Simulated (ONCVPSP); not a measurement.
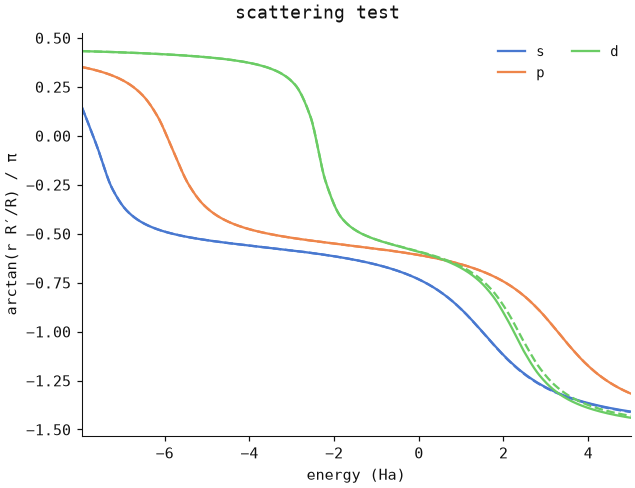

Fig. 1: Unwrapped phase arctan(r R′/R) in units of π against energy, all-electron (solid) and pseudo (dashed); the pseudo phase is matched to the all-electron one at the reference energy. Here R(r) is the radial function. Not drawn: f: not judged.

- Poles, where the radial function vanishes at the test radius: s: all-electron at -5.8 Ha, pseudo at -5.8 Ha; p: all-electron at -3.6 Ha, pseudo at -3.6 Ha; d: all-electron at -1.3 Ha, pseudo at -1.3 Ha.
- Ghost states: the plot shows none: the two phases stay within 0.16 rad of each other in all channels drawn. The separate test gives: no bound ghost flagged; no localised positive-energy state flagged.

# Pseudopotential generation for I

Iodine (I, Z = 53), core [Ar] 3d10, reference valence 4s2 4p6 4d10 5s2 5p5, valence charge 25. Computed at this level: ONCV potential, PBE, scalar-relativistic, made with ONCVPSP 4.0.1.

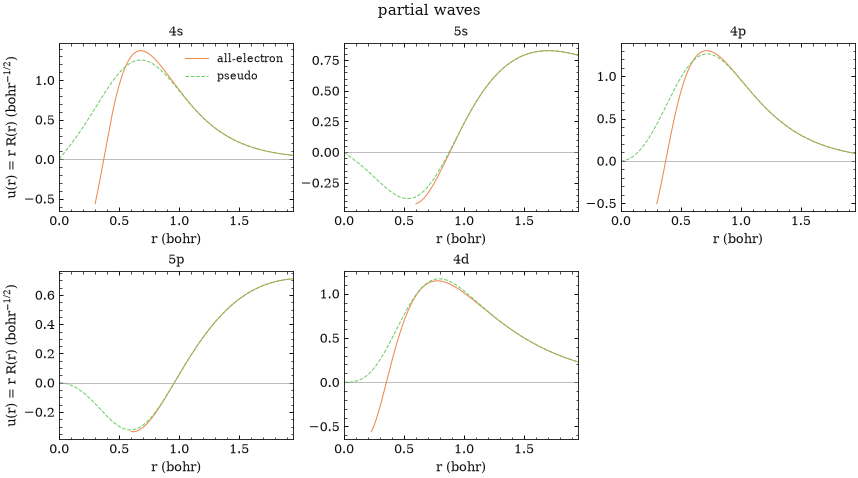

Fig. 2: All-electron valence functions (solid) with their pseudo partners (dashed). The innermost oscillations of some all-electron curves aren't drawn. Reference configuration 4s2 4p6 4d10 5s2 5p5.

- Matching radii: 4s at 1.20 bohr; 5s at 1.20 bohr; 4p at 1.20 bohr; 5p at 1.20 bohr; 4d at 1.50 bohr. The curves merge smoothly, so the plot gives these only roughly.
- Nodes of the pseudo-waves: 4s has no node; 5s has a node at about 0.9 bohr; 4p has no node; 5p has a node at about 1.0 bohr; 4d has no node. A node in 5s and 5p is expected, since a lower shell of the same l is also in the valence and the two must stay orthogonal.

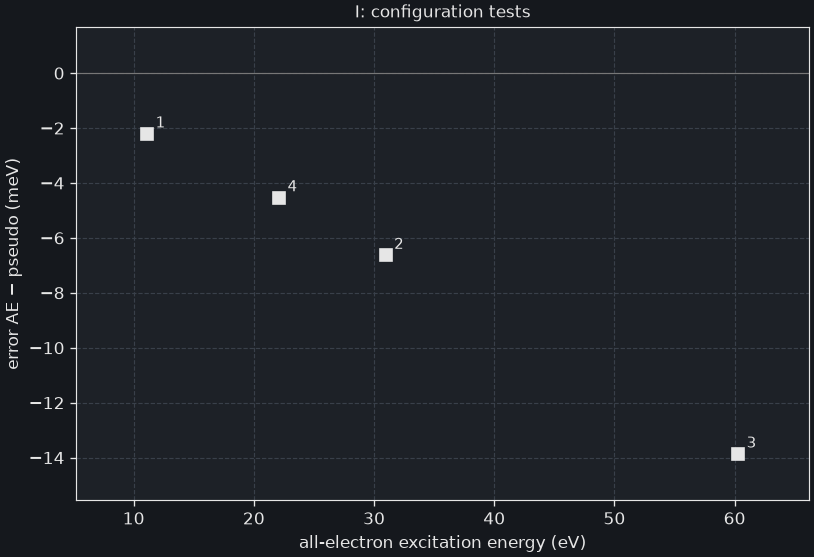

Fig. 3: Errors, all-electron minus pseudo, of the energies of valence configurations relative to the unpolarised reference 4s2 4p6 4d10 5s2 5p5. Points: 1 = 4s2 4p6 4d10 5s2 5p4; 2 = 4s2 4p6 4d10 5s2 5p3; 3 = 4s2 4p6 4d10 5s2 5p2; 4 = 4s2 4p6 4d10 5s1 5p5.

- Worst configuration: 4s2 4p6 4d10 5s2 5p2 (charge +3): the error is -14 meV on an all-electron energy of +60.31 eV relative to the reference, or 0.023 %.
- Configurations within 10 meV and within 50 meV: 3 and 4 of 4.
- Errors in meV: 4s2 4p6 4d10 5s2 5p4: -2.2; 4s2 4p6 4d10 5s2 5p3: -6.6; 4s2 4p6 4d10 5s2 5p2: -14; 4s2 4p6 4d10 5s1 5p5: -4.5.

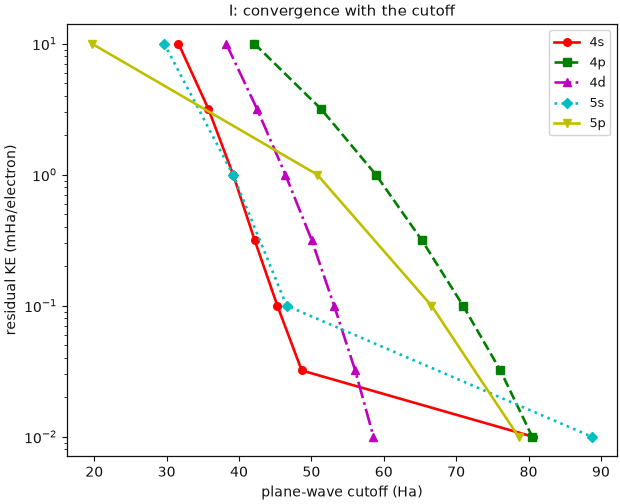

Fig. 4: Residual kinetic energy of the pseudo-waves (the first of each channel, and further valence shells) beyond the plane-wave cutoff, as the generator prints it.

- Cutoffs for 1 mHa per electron: 4p: 59 Ha; 5p: 51 Ha; 4d: 46 Ha; 4s: 39 Ha; 5s: 39 Ha.
- Cutoffs for the occupied states: 59 Ha for 1 mHa and 71 Ha for 0.1 mHa per electron. The first is set by 4p.
- Hardest wave at 1 mHa per electron: 4p, with rc = 1.20 bohr and qcut = 14.4 1/bohr. The optimisation minimises, but can't always remove, the kinetic energy above qcut²/2 = 103.7 Ha, and a larger rc would as a rule soften the wave at some cost in transferability.

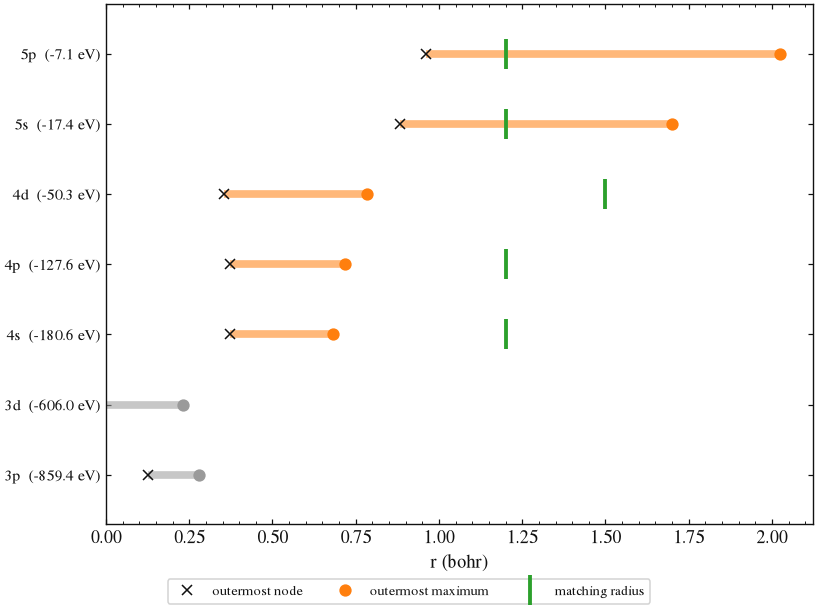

Fig. 5: Outer shells of the all-electron reference atom: each bar runs from the outermost node (or the nucleus) to the outermost maximum of u(r); the tick is the radius chosen for the pseudo-wave. Shells without a tick have no pseudo-wave of their own. Levels, nodes and maxima are from ld1.x, scalar-relativistic.

- Radii against the shells: 4s: 1.20 bohr, outside the maximum; 4p: 1.20 bohr, outside the maximum; 4d: 1.50 bohr, outside the maximum; 5s: 1.20 bohr, between node and maximum; 5p: 1.20 bohr, between node and maximum.

These pictures come from the run below.

Input file:
```
# ATOM AND REFERENCE CONFIGURATION
# atsym  z   nc   nv     iexc    psfile
  I 53.00    6    5        4      upf
#
#   n    l    f
    1    0    2.00
    2    0    2.00
    2    1    6.00
    3    0    2.00
    3    1    6.00
    3    2   10.00
    4    0    2.00
    4    1    6.00
    4    2   10.00
    5    0    2.00
    5    1    5.00
#
# PSEUDOPOTENTIAL AND OPTIMIZATION
# lmax
    2
#
#   l,   rc,      ep,       ncon, nbas, qcut
    0    1.20    0.00    4    8    9.90
    1    1.20    0.00    4    9   14.40
    2    1.50    0.00    4    9   11.70
#
# LOCAL POTENTIAL
# lloc, lpopt,  rc(5),   dvloc0
    4    4    1.05    2.00
#
# VANDERBILT-KLEINMAN-BYLANDER PROJECTORs
# l, nproj, debl
    0    2    2.20
    1    3    0.50
    2    1    1.90
#
# MODEL CORE CHARGE
# icmod, fcfact, rcfact
    1    0.40    0.00
#
# LOG DERIVATIVE ANALYSIS
# epsh1, epsh2, depsh
   -8.00    5.00    0.04
#
# OUTPUT GRID
# rlmax, drl
    6.00    0.01
#
# TEST CONFIGURATIONS
# ncnf
    4
# nvcnf
#   n    l    f
    5
    4    0    2.00
    4    1    6.00
    4    2   10.00
    5    0    2.00
    5    1    4.00
#
    5
    4    0    2.00
    4    1    6.00
    4    2   10.00
    5    0    2.00
    5    1    3.00
#
    5
    4    0    2.00
    4    1    6.00
    4    2   10.00
    5    0    2.00
    5    1    2.00
#
    5
    4    0    2.00
    4    1    6.00
    4    2   10.00
    5    0    1.00
    5    1    5.00
#
```

Run as:
```bash
oncvpsp.x < I.dat > I.out
```

Output (extracts):
```
ONCVPSP  (Optimized Norm-Conservinng Vanderbilt PSeudopotential)
scalar-relativistic version 4.0.1

#   n    l    f        energy (Ha)
    1    0    2.00    -1.2121791E+03
    2    0    2.00    -1.8728461E+02
    2    1    6.00    -1.6808982E+02
    3    0    2.00    -3.7799889E+01
    3    1    6.00    -3.1580509E+01
    3    2   10.00    -2.2268858E+01
    4    0    2.00    -6.6367360E+00
    4    1    6.00    -4.6880850E+00
    4    2   10.00    -1.8477097E+00
    5    0    2.00    -6.3971309E-01
    5    1    5.00    -2.6040395E-01

Reference configufation results
  iterations    24
  all-electron total energy (Ha)   -7.11639687D+03

Begin loop to  construct optimized pseudo wave functions
and semi-local pseudopoentials for all angular momenta

Calculating optimized projector #   1

 for l=   0

    Fraction of norm inside rc  0.954090
    Optimizing pswf for qcut=   9.90 a_B^-1,  ecut=  49.02 Ha
    Residual kinetic energy error=  2.35D-05 Ha

    Energy error per electron        Cutoff
         Ha          eV             Ha
         0.01000     0.27211       31.64
         0.00100     0.02721       39.19
         0.00010     0.00272       45.30
         0.00001     0.00027       80.59

Calculating optimized projector #   2

 for l=   0

    Fraction of norm inside rc  0.093797
    Optimizing pswf for qcut=   9.90 a_B^-1,  ecut=  49.02 Ha
    Residual kinetic energy error=  4.15D-05 Ha

    Energy error per electron        Cutoff
         Ha          eV             Ha
         0.01000     0.27211       29.66
         0.00100     0.02721       39.17
         0.00010     0.00272       46.57
         0.00001     0.00027       88.73

   Wellstate for l =  1  n =  6
     eigenvalue =   0.2396
     asymptotic potential =   0.7396
     half-point radius =  7.7221

Calculating optimized projector #   1

 for l=   1

    Fraction of norm inside rc  0.919248
    Optimizing pswf for qcut=  14.40 a_B^-1,  ecut= 103.66 Ha
    Residual kinetic energy error=  1.27D-08 Ha

    Energy error per electron        Cutoff
         Ha          eV             Ha
         0.01000     0.27211       42.12
         0.00100     0.02721       58.90
         0.00010     0.00272       70.95
         0.00001     0.00027       80.51

Calculating optimized projector #   2

 for l=   1

    Fraction of norm inside rc  0.048479
    Optimizing pswf for qcut=  14.40 a_B^-1,  ecut= 103.66 Ha
    Residual kinetic energy error=  6.16D-09 Ha

    Energy error per electron        Cutoff
         Ha          eV             Ha
         0.01000     0.27211       19.66
         0.00100     0.02721       50.81
         0.00010     0.00272       66.59
         0.00001     0.00027       78.62

Calculating optimized projector #   3

 for l=   1

    Fraction of norm inside rc  0.015910
    Optimizing pswf for qcut=  14.40 a_B^-1,  ecut= 103.66 Ha
    Residual kinetic energy error=  2.19D-09 Ha

    Energy error per electron        Cutoff
         Ha          eV             Ha
         0.01000     0.27211       16.08
         0.00100     0.02721       40.90
         0.00010     0.00272       60.54
         0.00001     0.00027       74.19

Calculating optimized projector #   1

 for l=   2

    Fraction of norm inside rc  0.929901
    Optimizing pswf for qcut=  11.69 a_B^-1,  ecut=  68.36 Ha
    Residual kinetic energy error=  5.04D-08 Ha

    Energy error per electron        Cutoff
         Ha          eV             Ha
         0.01000     0.27211       38.23
         0.00100     0.02721       46.41
         0.00010     0.00272       53.14
         0.00001     0.00027       58.58

Construct Vanderbilt / Kleinmman-Bylander projectors

B matrix Hermiticity error, ll=   0
   1   2    1.5485E-03

  Orthonormal projector coefficients  9.9276E+00 -2.6678E-01

B matrix Hermiticity error, ll=   1
   1   2    8.2871E-04
   1   3   -5.2267E-04
   2   3    1.7376E-05

  Orthonormal projector coefficients  1.1133E+01 -9.8240E-01  6.8381E-01

Model core correction analysis
  based on d2Exc/dn_idn_j

d2excae - all-electron derivatives

   -3.723433D-02   -3.432088D-02   -2.763361D-02   -2.984157D-03
   -1.765542D-03
   -3.432934D-02   -3.269121D-02   -2.751144D-02   -3.042705D-03
   -1.604829D-03
   -2.769883D-02   -2.759608D-02   -2.576556D-02   -3.770354D-03
   -1.516122D-03
   -3.388376D-03   -3.738453D-03   -5.095992D-03   -3.792973D-03
   -1.285741D-03
   -2.013157D-03   -2.041089D-03   -2.406527D-03   -1.773096D-03
   -6.482627D-04

d2excps - pseudofunction derivatives with no core correction

   -4.657937D-02   -3.790912D-02   -2.881885D-02   -4.592949D-03
   -2.286454D-03
   -3.791838D-02   -3.571968D-02   -2.963328D-02   -3.648611D-03
   -1.967569D-03
   -2.888431D-02   -2.971790D-02   -2.770183D-02   -3.878389D-03
   -1.672584D-03
   -4.996889D-03   -4.344052D-03   -5.204202D-03   -3.995217D-03
   -1.340631D-03
   -2.533957D-03   -2.403597D-03   -2.563038D-03   -1.827980D-03
   -6.783573D-04

rms 2nd derivative error    2.405468E-03

Polynomial model core charge

d2excps - pseudofunction derivatives with core correction

   -3.313632D-02   -3.217471D-02   -2.664864D-02   -2.655007D-03
   -1.669844D-03
   -3.218306D-02   -3.243401D-02   -2.825805D-02   -2.816577D-03
   -1.606931D-03
   -2.671369D-02   -2.834262D-02   -2.715644D-02   -3.542652D-03
   -1.506296D-03
   -3.058876D-03   -3.511980D-03   -4.868438D-03   -3.721877D-03
   -1.255549D-03
   -1.917221D-03   -2.042936D-03   -2.396732D-03   -1.742889D-03
   -6.418252D-04

rms 2nd derivative error    1.122691E-03

Pseudoatom total energy -297.131072

Diagnostic tests using Vanderbilt-Kleinman-Bylander pseudopotentials
  1 or more projectors used as specified by nproj input data

   l    rcore       rmatch      e in        delta e   norm test  slope test

   0   1.2015068   1.2379872  -6.6367360  -0.0000041   1.0004548   1.0004313
   0   1.2015068   1.2379872  -0.6397131   0.0000201   1.0000624   1.0000566

   1   1.2015068   1.2379872  -4.6880850   0.0000034   1.0003033   1.0003142
   1   1.2015068   1.2379872  -0.2604040   0.0000270   1.0001240   1.0000959
   1   1.2015068   1.2379872   0.2395960   0.0001513   1.0005548   1.0005548

   2   1.5081673   1.5539585  -1.8477097  -0.0000053   0.9999905   1.0000060

 Testing for bound ghosts
   n   l    E NL Schr. Eq   E Basis Diag.   E Cutoff

   1   0       -6.636740       -6.636739    183.39
   2   0       -0.639693       -0.586078    183.39

   2   1       -4.688082       -4.688080    347.59
   3   1       -0.260377       -0.120731    347.59

   3   2       -1.847715       -1.847707    152.27

 Testing for highly-localized positive-energy ghosts
       l    <radius>/rc     E Basis Diag.   E Cutoff

Test configuration 0

   n   l     f        eae           eps        diff
   1   0  2.0000-1212.17912322
   2   0  2.0000 -187.28460533
   2   1  6.0000 -168.08982013
   3   0  2.0000  -37.79988861
   3   1  6.0000  -31.58050856
   3   2 10.0000  -22.26885795
   4   0  2.0000   -6.63673599   -6.63674013   -4.14D-06
   4   1  6.0000   -4.68808496   -4.68808151    3.45D-06
   4   2 10.0000   -1.84770970   -1.84771497   -5.27D-06
   5   0  2.0000   -0.63971309   -0.63969295    2.01D-05
   5   1  5.0000   -0.26040395   -0.26037691    2.70D-05

    Total energies and differences
      AE_ref= -7.11639687D+03  AE_tst= -7.11639687D+03  dif=  0.00D+00
      PS_ref= -2.97131072D+02  PS_tst= -2.97131072D+02  dif= -2.27D-13
      PSP excitation error=  2.27D-13

Test configuration 1

   n   l     f        eae           eps        diff
   1   0  2.0000-1212.53510118
   2   0  2.0000 -187.63889398
   2   1  6.0000 -168.44431142
   3   0  2.0000  -38.15327342
   3   1  6.0000  -31.93391085
   3   2 10.0000  -22.62227744
   4   0  2.0000   -6.98832530   -6.98848738   -1.62D-04
   4   1  6.0000   -5.03946913   -5.03952532   -5.62D-05
   4   2 10.0000   -2.19812760   -2.19810931    1.83D-05
   5   0  2.0000   -0.96468162   -0.96466245    1.92D-05
   5   1  4.0000   -0.56407253   -0.56403649    3.60D-05

    Total energies and differences
      AE_ref= -7.11639687D+03  AE_tst= -7.11598780D+03  dif=  4.09D-01
      PS_ref= -2.97131072D+02  PS_tst= -2.96721922D+02  dif=  4.09D-01
      PSP excitation error= -8.16D-05

Test configuration 2

   n   l     f        eae           eps        diff
   1   0  2.0000-1212.94163381
   2   0  2.0000 -188.04228087
   2   1  6.0000 -168.84806038
   3   0  2.0000  -38.55495309
   3   1  6.0000  -32.33562081
   3   2 10.0000  -23.02402976
   4   0  2.0000   -7.38650069   -7.38702948   -5.29D-04
   4   1  6.0000   -5.43720523   -5.43740520   -2.00D-04
   4   2 10.0000   -2.59398567   -2.59393355    5.21D-05
   5   0  2.0000   -1.32312434   -1.32312926   -4.92D-06
   5   1  3.0000   -0.89966770   -0.89963030    3.74D-05

    Total energies and differences
      AE_ref= -7.11639687D+03  AE_tst= -7.11525846D+03  dif=  1.14D+00
      PS_ref= -2.97131072D+02  PS_tst= -2.95992415D+02  dif=  1.14D+00
      PSP excitation error= -2.44D-04

Test configuration 3

   n   l     f        eae           eps        diff
   1   0  2.0000-1213.39139915
   2   0  2.0000 -188.48727061
   2   1  6.0000 -169.29358926
   3   0  2.0000  -38.99731861
   3   1  6.0000  -32.77803069
   3   2 10.0000  -23.46651357
   4   0  2.0000   -7.82340321   -7.82454504   -1.14D-03
   4   1  6.0000   -5.87338758   -5.87383277   -4.45D-04
   4   2 10.0000   -3.02725608   -3.02716270    9.34D-05
   5   0  2.0000   -1.70752607   -1.70759134   -6.53D-05
   5   1  2.0000   -1.26029889   -1.26027526    2.36D-05

    Total energies and differences
      AE_ref= -7.11639687D+03  AE_tst= -7.11418064D+03  dif=  2.22D+00
      PS_ref= -2.97131072D+02  PS_tst= -2.94914335D+02  dif=  2.22D+00
      PSP excitation error= -5.10D-04

Test configuration 4

   n   l     f        eae           eps        diff
   1   0  2.0000-1212.58739042
   2   0  2.0000 -187.69053585
   2   1  6.0000 -168.49571052
   3   0  2.0000  -38.20567518
   3   1  6.0000  -31.98627095
   3   2 10.0000  -22.67461437
   4   0  2.0000   -7.03974254   -7.04100494   -1.26D-03
   4   1  6.0000   -5.09041391   -5.09091018   -4.96D-04
   4   2 10.0000   -2.24700566   -2.24702753   -2.19D-05
   5   0  1.0000   -0.99220451   -0.99229676   -9.22D-05
   5   1  5.0000   -0.58580080   -0.58578494    1.59D-05

    Total energies and differences
      AE_ref= -7.11639687D+03  AE_tst= -7.11558430D+03  dif=  8.13D-01
      PS_ref= -2.97131072D+02  PS_tst= -2.96318330D+02  dif=  8.13D-01
      PSP excitation error= -1.67D-04
```

Key numbers:

- outcome: generated
- cutoffs needed: 59 Ha and 71 Ha (the cutoffs at which the residual kinetic energy of the hardest occupied pseudo-wave falls to 1 and 0.1 mHa per electron)
- ghost test: no bound ghost flagged; no localised positive-energy state flagged
- largest excitation error: -14 meV (all-electron minus pseudo) for 4s2 4p6 4d10 5s2 5p2, out of 4 test configurations
- rms error of d²Exc/dni dnj: 2.41 mHa without and 1.12 mHa with the model core
- range over which the phases arctan(r R′/R) at the test radius agree within 0.05 rad (a looser test near the poles than one of phase shifts): s: over the whole range computed; p: over the whole range computed; d: up to about 1.4 Ha; f: not judged, local potential alone
- hardware: 1 CPU thread, shared host
- wall time: 8 s
